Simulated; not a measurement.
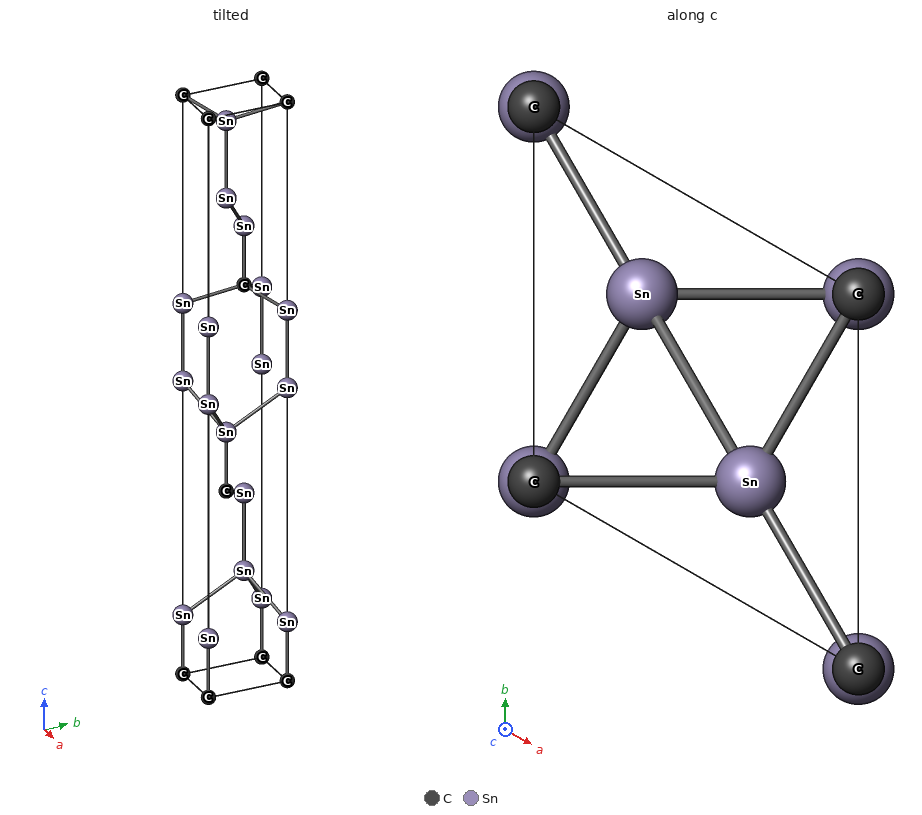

This ball-and-stick model is shown slightly off an axis and along the c axis. The parallelepiped is the conventional unit cell.

Sn3C, space group R3m (No. 160), a = 3.978 Å, b = 3.978 Å, c = 21.678 Å, α = 90.00°, β = 90.00°, γ = 120.00°. Starting structure: a structure type filled with these elements by a generator (whether the compound takes this form wasn't checked). Earlier steps of the study, as a rule a relaxation of our own, may have changed the cell and positions, so they can lie some per cent off the listed ones. The program was used for an electronic-structure calculation on it.

This one geometry was computed with an electronic-structure code (DFT, plane waves, PAW) at three levels of theory: r2SCAN, PBE and PBE with spin-orbit coupling. It was relaxed beforehand with r2SCAN.

> Which level gives the highest pressure at this volume, and what does that say about its equilibrium volume?

Highest: PBE (1.8 GPa) and PBE with spin-orbit coupling (1.8 GPa), which points to the largest equilibrium volume. Lowest, with the smallest volume: r2SCAN (0.0 GPa). Levels within 0.5 GPa of each other can't be told apart.

> How does the band gap change with the level of theory?

All levels give a metal.

> Collect the results in a table.

| level | cutoff (eV) | k-mesh of the run's cell | gap (eV) | pressure (GPa) |
| --- | --- | --- | --- | --- |
| r2SCAN | 500 | 8×8×8 | metal | 0.0 |
| PBE | 420 | 8×8×8 | metal | 1.8 |
| PBE with spin-orbit coupling | 420 | 8×8×8 | metal | 1.8 |

Gaps are taken on the k-mesh, the band path or extra points of each run.

Cost: 3 timed runs behind this (inputs of 4 atoms) needed 5.9 to 30 s of wall time each, on 2 threads of Intel Xeon 6975P-C (Granite Rapids). Of these: PBE band structure, 5.9 s; r2SCAN single point, 13 s. Launch command: `dft run input.yaml --threads 2 --pin off --max-ram 2211MiB --backend cpu --events-out ev --progress --plain --runs-dir out`. This isn't a like-for-like benchmark. The hosts were shared with other jobs. The program was a development build.
